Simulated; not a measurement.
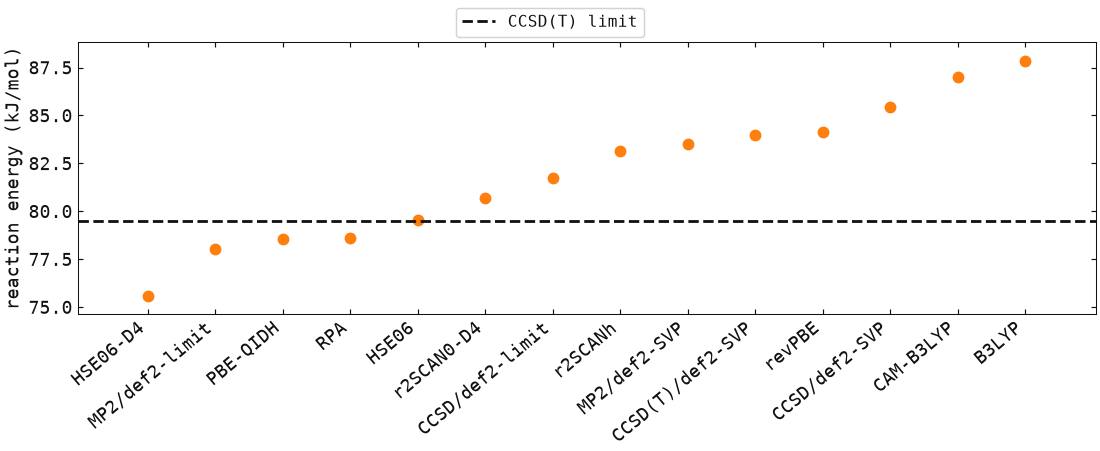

Electronic reaction energy of AlBrF₂ ([F][Al]([F])[Br]) + CH₅N (CN) → CH₄AlBrFN (C[NH][Al]([F])[Br]) + HF (F) (SMILES in brackets) at several levels (functionals in def2-TZVPP unless a basis is named), isolated molecules at PBE0-D4 triple-zeta geometries, minima by their frequencies, no zero-point or thermal terms. The line is frozen-core CCSD(T) at the basis limit (MP2 extrapolated from triple and quadruple zeta, plus CCSD(T) less MP2 in a smaller set). PBE-QIDH and RPA hold a correlation term that converges slowly with the basis, so part of the distance to the limit is basis error. No dispersion term is added to PBE-QIDH, HSE06, r2SCANh, revPBE, CAM-B3LYP and B3LYP. The distance of MP2/def2-SVP, CCSD(T)/def2-SVP and CCSD/def2-SVP to the limit includes basis error.

> What do zero-point energy and temperature add?

Zero-point change −6.8 kJ/mol; at 298.15 K and 1 bar the CCSD(T) limit plus thermal terms gives an enthalpy of reaction of 76.1 and a free energy of 80.1 kJ/mol (harmonic PBE0-D4 modes, ideal gas).

> Give the values.

```csv
level,kJ/mol,less CCSD(T) limit
HSE06-D4,75.6,−3.9
MP2/def2-limit,78.0,−1.5
PBE-QIDH,78.6,−0.9
RPA,78.6,−0.9
HSE06,79.5,0.0
r2SCAN0-D4,80.7,1.2
CCSD/def2-limit,81.7,2.2
r2SCANh,83.2,3.7
MP2/def2-SVP,83.5,4.0
CCSD(T)/def2-SVP,84.0,4.5
revPBE,84.1,4.6
CCSD/def2-SVP,85.4,5.9
CAM-B3LYP,87.0,7.5
B3LYP,87.8,8.3
CCSD(T) limit,79.5,0.0
```

Note: no scalar relativity up to krypton; outer-core shells are correlated without core-valence functions, which makes the correlated values less sure; one conformer of each flexible molecule.
